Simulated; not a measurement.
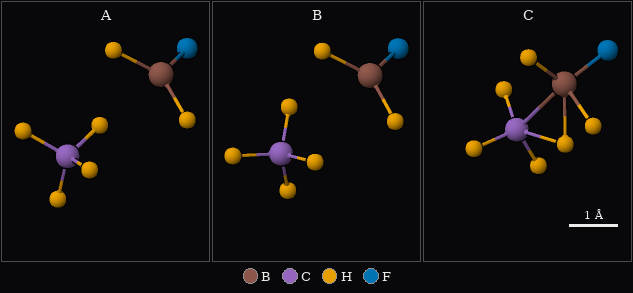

3 geometries from a converged minimum-energy path of CH$_{6}$BF, made up of CH₄BF and H$_{2}$, shuffled. The picture is a ball-and-stick view, seen at a tilt.

Theory: RKS PBE-D4/def2-SVP. Settings: 5 movable images; climbing image; force threshold 0.05 eV/Å; iteration limit 60; starting path through a guess of the saddle point.

Question: One of them is the converged climbing image. Which?

Answer: C. In order along the path, whose images run from 0 to 6: C (image 3, +97.9 kJ/mol), B (image 5, −4.4 kJ/mol), A (image 6, −5.4 kJ/mol). Breaking: B–C (1.56 → 3.19 Å), H–H (0.77 → 2.68 Å). Forming: B–H (2.98 → 1.22 Å), C–H (3.82 → 1.11 Å).

Limits of the set-up: the start holds two separate molecules, 2.7 Å apart at their closest, whose relative position is a soft coordinate.

Wall-clock times: PBE-D4/def2-SVP vibrational analysis, 44 s; PBE-D4/def2-SVP path search (9 atoms), 1.8 min. They ran on one thread of Arm Neoverse V2. Each time covers all that its run computed. The hosts were shared, so the times are rough. The program was a development build.
